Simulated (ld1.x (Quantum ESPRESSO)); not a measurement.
**Gd: generating and testing an ultrasoft potential**

Do these settings give a usable potential? It is generated, then checked for transferability, scattering, ghosts and hardness.

The numbers are computed with ld1.x (Quantum ESPRESSO) 7.5 (LDA (PW92), scalar-relativistic, spin-unpolarised reference atom).

## Step 1: Starting point

Typed settings, in words:

```
element                 : gadolinium (Gd, Z = 64)
type                    : ultrasoft
frozen core             : [Kr] 4d10
valence charge          : 18
reference configuration : 4f7 5s2 5p6 5d1 6s2 6p0
partial waves           : 5s (bound): rcut 1.70, rcutus 2.10 bohr; 6s (bound): rcut 1.70, rcutus 2.10 bohr; 5p (bound): rcut 2.50, rcutus 2.65 bohr; 6p (bound, empty): rcut 2.50, rcutus 2.65 bohr; 5d (bound): rcut 2.45, rcutus 2.80 bohr; 5d channel at 1.1 Ry: rcut 2.45, rcutus 2.80 bohr; 4f (bound): rcut 1.20, rcutus 1.55 bohr; 4f channel at -0.2 Ry: rcut 1.20, rcutus 1.55 bohr
local potential         : all-electron potential smoothed inside 2.35 bohr (lloc = -1)
core correction         : a·sin(br)/r model core inside 1.60 bohr
augmentation charge     : PSQ, radius 1.05 bohr
```

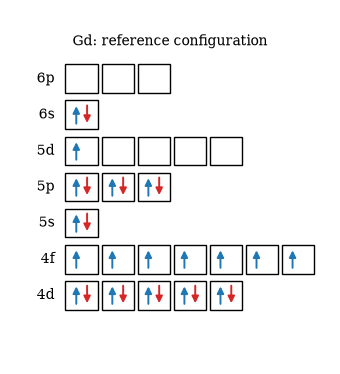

The outer shells as boxes. The arrows follow Hund's rule for the drawing; the calculation itself is spin-unpolarised.

The nodes and maxima of the atom's own shells, from an earlier all-electron run, set the scale for the radii.

All-electron outer shells of the reference configuration (LDA (PW92), scalar-relativistic, ld1.x):

```tsv
shell	level (eV)	outermost node (bohr)	outermost maximum (bohr)
4p	-275.80	0.29	0.54
4d	-147.58	0.27	0.56
5s	-49.87	0.65	1.20
5p	-27.37	0.70	1.35
4f	-8.90	–	0.56
6s	-4.27	1.60	3.33
5d	-2.69	0.79	1.97
6p	-1.39	1.92	4.55
```

## Step 2: Generating the potential

Gd.in reads:

```
 &input
   title='Gd', zed=64., rel=1, dft='PW', iswitch=3,
   config='[Xe] 4f7 5d1 6s2 6p0',
   nld=4, rlderiv=3.05, eminld=-6.0, emaxld=5.0, deld=0.02
 /
 &inputp
   pseudotype=3, tm=.true., lloc=-1, rcloc=2.35,
   nlcc=.true., rcore=1.60,
   which_augfun='PSQ', rmatch_augfun=1.05,
   file_pseudopw='Gd.UPF', file_wfcaegen='ae.wfc', file_wfcncgen='nc.wfc', file_beta='beta', file_chi='chi', file_wfcusgen='us.wfc'
 /
8
5S  1  0   2.00   0.00  1.70  2.10  0.0
6S  2  0   2.00   0.00  1.70  2.10  0.0
5P  2  1   6.00   0.00  2.50  2.65  0.0
6P  3  1   0.00   0.00  2.50  2.65  0.0
5D  3  2   1.00   0.00  2.45  2.80  0.0
5D  3  2   0.00   1.10  2.45  2.80  0.0
4F  4  3   7.00   0.00  1.20  1.55  0.0
4F  4  3   0.00  -0.20  1.20  1.55  0.0
 &test
   configts(1)='4f7 5s2 5p6 5d1 6s2 6p0'
 /
```

Run with:

```bash
$ ld1.x < Gd.in > Gd.out
```

Output in Gd.out (without the banner and most projector matrices):

```text
     Program LD1 v.7.5
     --------------------------- All-electron run ----------------------------

     Gd
     scalar relativistic calculation

     atomic number is 64.00
     dft =PW   lsd =0 sic =0 latt =0  beta=0.20 tr2=1.0E-14
     Exchange-correlation= PW
                           (   1   4   0   0   0   0   0)
     mesh =1263 r(mesh) = 101.10069 a.u. xmin = -7.00 dx = 0.01250
     1 Ry =  13.60569312 eV, c = 137.03599908

     n l     nl                  e(Ry)          e(Ha)          e(eV)
     1 0     1S 1( 2.00)     -3679.1646     -1839.5823    -50057.5841
     2 0     2S 1( 2.00)      -607.5615      -303.7807     -8266.2949
     2 1     2P 1( 6.00)      -540.8938      -270.4469     -7359.2345
     3 0     3S 1( 2.00)      -134.6530       -67.3265     -1832.0477
     3 1     3P 1( 6.00)      -114.0009       -57.0004     -1551.0606
     4 0     4S 1( 2.00)       -27.0832       -13.5416      -368.4852
     4 1     4P 1( 6.00)       -20.2712       -10.1356      -275.8033
     3 2     3D 1(10.00)       -86.6793       -43.3397     -1179.3320
     5 0     5S 1( 2.00)        -3.6656        -1.8328       -49.8728
     5 1     5P 1( 6.00)        -2.0113        -1.0057       -27.3656
     4 2     4D 1(10.00)       -10.8466        -5.4233      -147.5760
     4 3     4F 1( 7.00)        -0.6544        -0.3272        -8.9032
     5 2     5D 1( 1.00)        -0.1977        -0.0989        -2.6902
     6 0     6S 1( 2.00)        -0.3138        -0.1569        -4.2693
     6 1     6P 1( 0.00)        -0.1023        -0.0512        -1.3920

     final scf error:  8.5E-15 reached in  29 iterations

     Etot =  -22527.130989 Ry,  -11263.565494 Ha, -306497.231172 eV

     Ekin =   24185.740477 Ry,   12092.870239 Ha,  329063.762886 eV
     Encl =  -54967.674051 Ry,  -27483.837025 Ha, -747873.304822 eV
     Eh   =    8736.687910 Ry,    4368.343955 Ha,  118868.694611 eV
     Exc  =    -481.885325 Ry,    -240.942662 Ha,   -6556.383847 eV

     normalization and overlap integrals

     s(1S/1S) =  1.000000  <r> =   0.0219  <r2> =    0.0007  r(max) =   0.0140
     s(2S/2S) =  1.000000  <r> =   0.0933  <r2> =    0.0103  r(max) =   0.0794
     s(2P/2P) =  1.000000  <r> =   0.0824  <r2> =    0.0083  r(max) =   0.0642
     s(3S/3S) =  1.000000  <r> =   0.2447  <r2> =    0.0684  r(max) =   0.2239
     s(3P/3P) =  1.000000  <r> =   0.2432  <r2> =    0.0685  r(max) =   0.2212
     s(4S/4S) =  1.000000  <r> =   0.5531  <r2> =    0.3454  r(max) =   0.5174
     s(4P/4P) =  1.000000  <r> =   0.5855  <r2> =    0.3900  r(max) =   0.5372
     s(3D/3D) =  1.000000  <r> =   0.2213  <r2> =    0.0575  r(max) =   0.1811
     s(5S/5S) =  1.000000  <r> =   1.3313  <r2> =    1.9949  r(max) =   1.1956
     s(5P/5P) =  1.000000  <r> =   1.5620  <r2> =    2.7758  r(max) =   1.3547
     s(4D/4D) =  1.000000  <r> =   0.6363  <r2> =    0.4698  r(max) =   0.5577
     s(4F/4F) =  1.000000  <r> =   0.8655  <r2> =    0.9885  r(max) =   0.5647
     s(5D/5D) =  1.000000  <r> =   2.8259  <r2> =    9.8722  r(max) =   1.9711
     s(6S/6S) =  1.000000  <r> =   3.9488  <r2> =   17.7299  r(max) =   3.3321
     s(6P/6P) =  1.000000  <r> =   5.5431  <r2> =   35.3849  r(max) =   4.5545

     ------------------------ End of All-electron run ------------------------

     --------------------- Generating US pseudopotential ---------------------

      Generating local potential from pseudized AE potential:
      Matching radius rcloc =   2.3500

      Local pseudo, rcloc= 2.378 Estimated cut-off energy=     4.40 Ry

      Computing core charge for nlcc:

       r > 1.61 : true rho core
       r < 1.61 : rho core = a sin(br)/r    a=   0.32  b=   1.78

      Integrated core pseudo-charge :   0.33
      Wfc-us  5S rcutus= 2.098  Estimated cut-off energy=    12.47 Ry
      Wfc-us  6S rcutus= 2.098  Estimated cut-off energy=    25.00 Ry
      Wfc-us  5P rcutus= 2.628  Estimated cut-off energy=    12.50 Ry
      Wfc-us  6P rcutus= 2.628  Estimated cut-off energy=    23.34 Ry
      Wfc-us  5D rcutus= 2.832  Estimated cut-off energy=    14.24 Ry
      Wfc-us  5D rcutus= 2.832  Estimated cut-off energy=    24.55 Ry
      Wfc-us  4F rcutus= 1.554  Estimated cut-off energy=    66.34 Ry
      Wfc-us  4F rcutus= 1.554  Estimated cut-off energy=    79.09 Ry

     Q pseudized with Bessel functions
     Expected ecutrho=     493.9844 due to l1=  3   l2=  3

     ------------------- End of pseudopotential generation -------------------

     [... the all-electron block is printed once more ...]


     Computing logarithmic derivative in   3.03401
     Computing logarithmic derivative in   3.03401
     Computing the partial wave expansion
     R is outside the sphere for l=    0 j= 0.00
     R is outside the sphere for l=    0 j= 0.00
     R is outside the sphere for l=    1 j= 0.00
     R is outside the sphere for l=    1 j= 0.00
     R is outside the sphere for l=    2 j= 0.00
     R is outside the sphere for l=    2 j= 0.00
     R is outside the sphere for l=    3 j= 0.00
     R is outside the sphere for l=    3 j= 0.00

     ---------------------- Testing the pseudopotential ----------------------

     Gd
     scalar relativistic calculation

     atomic number is 64.00   valence charge is 18.00
     dft =PW   lsd =0 sic =0 latt =0  beta=0.20 tr2=1.0E-14
     mesh =1263 r(mesh) = 101.10069 xmin = -7.00 dx = 0.01250

     n l     nl             e AE (Ry)        e PS (Ry)    De AE-PS (Ry)
     4 3     4F   1( 7.00)       -0.65437       -0.65430       -0.00007
     1 0     5S   1( 2.00)       -3.66558       -3.66554       -0.00004
     2 1     5P   1( 6.00)       -2.01134       -2.01130       -0.00004
     3 2     5D   1( 1.00)       -0.19773       -0.19771       -0.00001
     2 0     6S   1( 2.00)       -0.31379       -0.31378       -0.00001
     3 1     6P   1( 0.00)       -0.10231       -0.10231       -0.00000

     eps = 1.0E-15  iter =  6

     Etot =  -22527.130989 Ry,  -11263.565494 Ha, -306497.231172 eV
     Etotps =  -224.067969 Ry,    -112.033985 Ha,   -3048.600027 eV

     Ekin =      46.118049 Ry,      23.059024 Ha,     627.468016 eV
     Encl =    -466.854936 Ry,    -233.427468 Ha,   -6351.884989 eV
     Ehrt =     206.104504 Ry,     103.052252 Ha,    2804.194631 eV
     Ecxc =     -23.875061 Ry,     -11.937531 Ha,    -324.836757 eV
     (Ecc =      -0.158578 Ry,      -0.079289 Ha,      -2.157565 eV)
     Epseu=      14.439475 Ry,       7.219738 Ha,     196.459072 eV

     ---------------------- End of pseudopotential test ----------------------
```

It took 4 s on 1 thread of Neoverse-N1, shared host. (Generation and the later configuration tests together.)

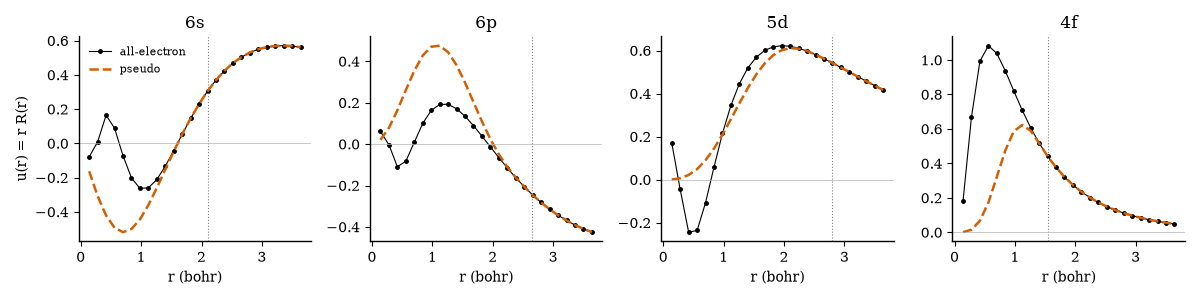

All-electron and pseudo partial waves (6s, 6p, 5d, 4f), with the matching radii dotted. The curves join 26 sampled radii, too few to resolve the innermost nodes.

## Step 3: Testing the new file in other configurations

Gd.test.in reads:

```
 &input
   title='Gd', zed=64., rel=1, dft='PW', iswitch=2,
   config='[Xe] 4f7 5d1 6s2 6p0'
 /
 &test
   file_pseudo='Gd.UPF', nconf=10,
   configts(1)='4f7 5s2 5p6 5d1 6s2 6p0',
   configts(2)='4f7 5s2 5p6 5d1 6s1 6p0',
   configts(3)='4f7 5s2 5p6 5d1 6s0 6p0',
   configts(4)='4f7 5s2 5p6 5d0 6s0 6p0',
   configts(5)='4f7 5s2 5p6 5d1.5 6s1.5 6p0',
   configts(6)='4f7 5s2 5p6 5d1 6s1.5 6p0',
   configts(7)='4f8 5s2 5p6 5d1 6s0 6p0',
   configts(8)='4f7 5s2 5p6 5d2 6s0 6p0',
   configts(9)='4f7 5s2 5p6 5d1 6s2 6p0', lsdts(9)=1,
   configts(10)='4f7 5s2 5p6 5d1 6s1 6p0', lsdts(10)=1
 /
```

Run with:

```bash
$ ld1.x < Gd.test.in > Gd.test.out
```

Gd.test.out, the pseudopotential blocks, each with the warnings that came before it:

```text
     ---------------------- Testing the pseudopotential ----------------------

     Gd
     scalar relativistic calculation

     atomic number is 64.00   valence charge is 18.00
     dft =PW   lsd =0 sic =0 latt =0  beta=0.20 tr2=1.0E-14
     mesh =1263 r(mesh) = 101.10069 xmin = -7.00 dx = 0.01250

     n l     nl             e AE (Ry)        e PS (Ry)    De AE-PS (Ry)
     4 3     4F   1( 7.00)       -0.65437       -0.65430       -0.00007
     1 0     5S   1( 2.00)       -3.66558       -3.66554       -0.00004
     2 1     5P   1( 6.00)       -2.01134       -2.01130       -0.00004
     3 2     5D   1( 1.00)       -0.19773       -0.19771       -0.00001
     2 0     6S   1( 2.00)       -0.31379       -0.31378       -0.00001
     3 1     6P   1( 0.00)       -0.10231       -0.10231       -0.00000

     eps = 1.0E-15  iter =  6

     Etot =  -22527.130989 Ry,  -11263.565494 Ha, -306497.231173 eV
     Etotps =  -224.067969 Ry,    -112.033985 Ha,   -3048.600027 eV

     Ekin =      46.118049 Ry,      23.059024 Ha,     627.468016 eV
     Encl =    -466.854936 Ry,    -233.427468 Ha,   -6351.884989 eV
     Ehrt =     206.104504 Ry,     103.052252 Ha,    2804.194631 eV
     Ecxc =     -23.875061 Ry,     -11.937531 Ha,    -324.836757 eV
     (Ecc =      -0.158578 Ry,      -0.079289 Ha,      -2.157565 eV)
     Epseu=      14.439475 Ry,       7.219738 Ha,     196.459072 eV

     ---------------------- End of pseudopotential test ----------------------

     ---------------------- Testing the pseudopotential ----------------------

     Gd
     [...]
     n l     nl             e AE (Ry)        e PS (Ry)    De AE-PS (Ry)
     4 3     4F   1( 7.00)       -1.12646       -1.12593       -0.00053
     1 0     5S   1( 2.00)       -4.13798       -4.13756       -0.00042
     2 1     5P   1( 6.00)       -2.48238       -2.48186       -0.00052
     3 2     5D   1( 1.00)       -0.63531       -0.63511       -0.00020
     2 0     6S   1( 1.00)       -0.70149       -0.70134       -0.00016
     3 1     6P   1( 0.00)       -0.43262       -0.43345        0.00083

     eps = 4.0E-15  iter = 11

     Etot =  -22526.627544 Ry,  -11263.313772 Ha, -306490.381455 eV
     Etotps =  -223.564451 Ry,    -111.782226 Ha,   -3041.749317 eV
     dEtot_ae =       0.503445 Ry
     dEtot_ps =       0.503518 Ry,   Delta E=      -0.000073 Ry

     [...]
     ---------------------- End of pseudopotential test ----------------------

     ---------------------- Testing the pseudopotential ----------------------

     Gd
     [...]
     n l     nl             e AE (Ry)        e PS (Ry)    De AE-PS (Ry)
     4 3     4F   1( 7.00)       -1.67510       -1.67504       -0.00006
     1 0     5S   1( 2.00)       -4.68673       -4.68636       -0.00038
     2 1     5P   1( 6.00)       -3.02722       -3.02653       -0.00068
     3 2     5D   1( 1.00)       -1.13223       -1.13213       -0.00010
     2 0     6S   1( 0.00)       -1.11719       -1.11663       -0.00056
     3 1     6P   1( 0.00)       -0.78825       -0.79424        0.00599  !

     eps = 5.3E-15  iter =  9

     Etot =  -22525.718320 Ry,  -11262.859160 Ha, -306478.010833 eV
     Etotps =  -222.655301 Ry,    -111.327650 Ha,   -3029.379692 eV
     dEtot_ae =       1.412669 Ry
     dEtot_ps =       1.412669 Ry,   Delta E=       0.000000 Ry

     [...]
     ---------------------- End of pseudopotential test ----------------------

     ---------------------- Testing the pseudopotential ----------------------

     Gd
     [...]
     n l     nl             e AE (Ry)        e PS (Ry)    De AE-PS (Ry)
     4 3     4F   1( 7.00)       -2.50150       -2.52221        0.02071  !
     1 0     5S   1( 2.00)       -5.50829       -5.51922        0.01093  !
     2 1     5P   1( 6.00)       -3.82724       -3.83720        0.00997  !
     3 2     5D   1( 0.00)       -1.82868       -1.83619        0.00751  !
     2 0     6S   1( 0.00)       -1.65506       -1.65702        0.00196
     3 1     6P   1( 0.00)       -1.24820       -1.28568        0.03748  !

     eps = 1.4E-15  iter =  9

     Etot =  -22524.245066 Ry,  -11262.122533 Ha, -306457.966192 eV
     Etotps =  -221.178825 Ry,    -110.589413 Ha,   -3009.291219 eV
     dEtot_ae =       2.885923 Ry
     dEtot_ps =       2.889144 Ry,   Delta E=      -0.003221 Ry

     [...]
     ---------------------- End of pseudopotential test ----------------------

     ---------------------- Testing the pseudopotential ----------------------

     Gd
     [...]
     n l     nl             e AE (Ry)        e PS (Ry)    De AE-PS (Ry)
     4 3     4F   1( 7.00)       -0.59789       -0.59599       -0.00189
     1 0     5S   1( 2.00)       -3.60825       -3.60756       -0.00069
     2 1     5P   1( 6.00)       -1.95771       -1.95700       -0.00070
     3 2     5D   1( 1.50)       -0.16559       -0.16562        0.00003
     2 0     6S   1( 1.50)       -0.29656       -0.29666        0.00010
     3 1     6P   1( 0.00)       -0.09446       -0.09461        0.00015

     eps = 2.3E-15  iter = 15

     Etot =  -22527.069173 Ry,  -11263.534587 Ha, -306496.390134 eV
     Etotps =  -224.006053 Ry,    -112.003026 Ha,   -3047.757611 eV
     dEtot_ae =       0.061815 Ry
     dEtot_ps =       0.061916 Ry,   Delta E=      -0.000101 Ry

     [...]
     ---------------------- End of pseudopotential test ----------------------

     ---------------------- Testing the pseudopotential ----------------------

     Gd
     [...]
     n l     nl             e AE (Ry)        e PS (Ry)    De AE-PS (Ry)
     4 3     4F   1( 7.00)       -0.87923       -0.87884       -0.00040
     1 0     5S   1( 2.00)       -3.89062       -3.89036       -0.00026
     2 1     5P   1( 6.00)       -2.23599       -2.23569       -0.00030
     3 2     5D   1( 1.00)       -0.40731       -0.40719       -0.00012
     2 0     6S   1( 1.50)       -0.50157       -0.50150       -0.00006
     3 1     6P   1( 0.00)       -0.26080       -0.26095        0.00014

     eps = 3.4E-15  iter = 10

     Etot =  -22526.927793 Ry,  -11263.463897 Ha, -306494.466561 eV
     Etotps =  -223.864735 Ry,    -111.932367 Ha,   -3045.834885 eV
     dEtot_ae =       0.203195 Ry
     dEtot_ps =       0.203234 Ry,   Delta E=      -0.000039 Ry

     [...]
     ---------------------- End of pseudopotential test ----------------------

     Warning: n=4, l=3 expected 0 nodes, found 1
     ---------------------- Testing the pseudopotential ----------------------

     Gd
     [...]
     n l     nl             e AE (Ry)        e PS (Ry)    De AE-PS (Ry)
     4 3     4F   1( 8.00)       -0.56970       -0.54087       -0.02883  !
     1 0     5S   1( 2.00)       -3.73511       -3.72299       -0.01212  !
     2 1     5P   1( 6.00)       -2.13925       -2.12147       -0.01779  !
     3 2     5D   1( 1.00)       -0.45167       -0.45209        0.00042
     2 0     6S   1( 0.00)       -0.59389       -0.59605        0.00217
     3 1     6P   1( 0.00)       -0.35995       -0.36544        0.00549  !

     eps = 9.2E-15  iter = 16

     Etot =  -22526.818310 Ry,  -11263.409155 Ha, -306492.976961 eV
     Etotps =  -223.732402 Ry,    -111.866201 Ha,   -3044.034398 eV
     dEtot_ae =       0.312679 Ry
     dEtot_ps =       0.335568 Ry,   Delta E=      -0.022889 Ry

     [...]
     ---------------------- End of pseudopotential test ----------------------

     ---------------------- Testing the pseudopotential ----------------------

     Gd
     [...]
     n l     nl             e AE (Ry)        e PS (Ry)    De AE-PS (Ry)
     4 3     4F   1( 7.00)       -0.97906       -0.97360       -0.00546  !
     1 0     5S   1( 2.00)       -3.98912       -3.98679       -0.00233
     2 1     5P   1( 6.00)       -2.34254       -2.34006       -0.00248
     3 2     5D   1( 2.00)       -0.53909       -0.53873       -0.00036
     2 0     6S   1( 0.00)       -0.63973       -0.63986        0.00013
     3 1     6P   1( 0.00)       -0.38741       -0.38762        0.00021

     eps = 2.1E-15  iter =  9

     Etot =  -22526.543413 Ry,  -11263.271706 Ha, -306489.236797 eV
     Etotps =  -223.479821 Ry,    -111.739911 Ha,   -3040.597867 eV
     dEtot_ae =       0.587576 Ry
     dEtot_ps =       0.588148 Ry,   Delta E=      -0.000572 Ry

     [...]
     ---------------------- End of pseudopotential test ----------------------
```

2 tests gave no usable energy difference; the test run stopped with "negative rho".

The tests as a table, with energies relative to 4f7 5s2 5p6 5d1 6s2 6p0. A star marks tests that logged a warning.

```csv
valence configuration,charge,ΔE all-electron (eV),error AE − PS (meV)
4f7 5s2 5p6 5d1 6s1 6p0,+1,6.850,-1.0
4f7 5s2 5p6 5d1 6s0 6p0,+2,19.220,0.0
4f7 5s2 5p6 5d0 6s0 6p0,+3,39.265,-44
4f7 5s2 5p6 5d1.5 6s1.5 6p0,0,0.841,-1.4
4f7 5s2 5p6 5d1 6s1.5 6p0,+0.5,2.765,-0.5
4f8 5s2 5p6 5d1 6s0 6p0 *,+1,4.254,-311
4f7 5s2 5p6 5d2 6s0 6p0,+1,7.994,-7.8
```

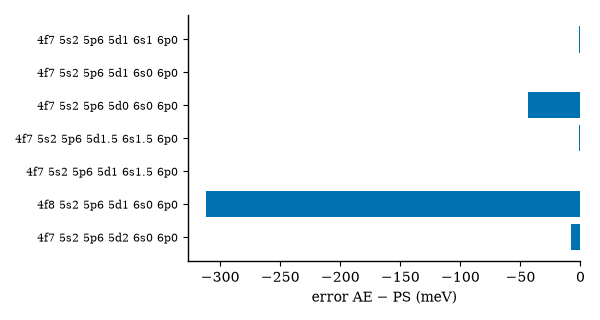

Error of the potential in each test configuration.

## Step 4: Logarithmic derivatives

Taken from the files of the generation run. The phase is arctan(r·u′/u) with u = r·R, unwrapped, with energies in Ry. A pole is an energy at which the radial function vanishes at the test radius. The pseudo phase is shifted by a multiple of π to meet the all-electron one at the reference energy. Levels narrower than the energy grid can be missing from the poles. Left out: s, p, d, where the overlap operator is not positive , so their phases aren't trusted. The last column is the largest difference on the grid between −1 and +1 Ry.

| channel | radius (bohr) | reference (Ry) | poles AE | poles PS | window around the reference with phases within 0.05 rad (Ry) | largest difference near zero (rad) |
| --- | --- | --- | --- | --- | --- | --- |
| f | 3.03 | -0.65 | -0.64, 3.12 | -0.64, 3.15 | below 4.7 | 0.000 |

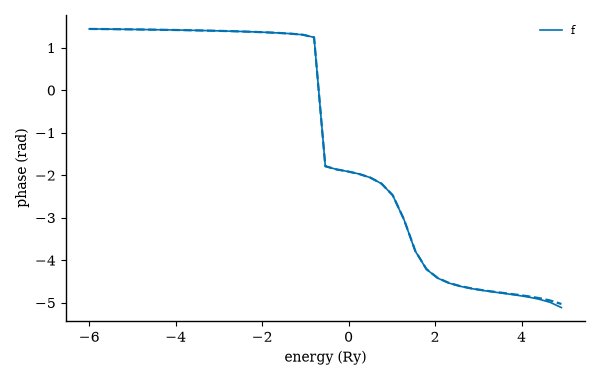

Phases by channel: all-electron solid, pseudo dashed.

## Step 5: Cutoff and ghost test in a Bessel basis

A separate test, outside the generator: the pseudo-atom's Hamiltonian at the reference potential is diagonalised in spherical Bessel functions j_l(qr) that vanish at 20 bohr, with q² up to the cutoff.

No cutoffs are read. The overlap operator is not positive in s, p, d (lowest eigenvalue -2.902), so the test is not defined there. The ghost test is not conclusive.

## Step 6: Summary of results

```
                                                quantity                                                                                  value
                                                 cutoffs                                                                         not determined
                                            bound ghosts                                                                         not determined
                            largest test error (AE − PS)  -311 meV, for 4f8 5s2 5p6 5d1 6s0 6p0 (this test logged a warning) (2 tests unsolved)
largest phase difference near zero energy, channels read                                                                              0.000 rad
         lowest eigenvalue of the overlap (Bessel basis)                                                                             -2.902 (p)
               density cutoff estimated by the generator                                                                                 494 Ry
```

The overlap operator is not positive definite in s, p, d, so a plane-wave run would break down once the basis is large enough. The worst unpolarised test, 4f8 5s2 5p6 5d1 6s0 6p0, is off by 311 meV on 4.3 eV; by total energies transferability rates as poor. The test run broke off, so later configurations gave nothing; the verdict rests on few tests. No cutoffs are read. Ghosts could not be judged. Near zero energy the phases of the channels with partial waves that could be evaluated agree within 0.001 rad. All of this concerns the isolated atom, not yet a solid.
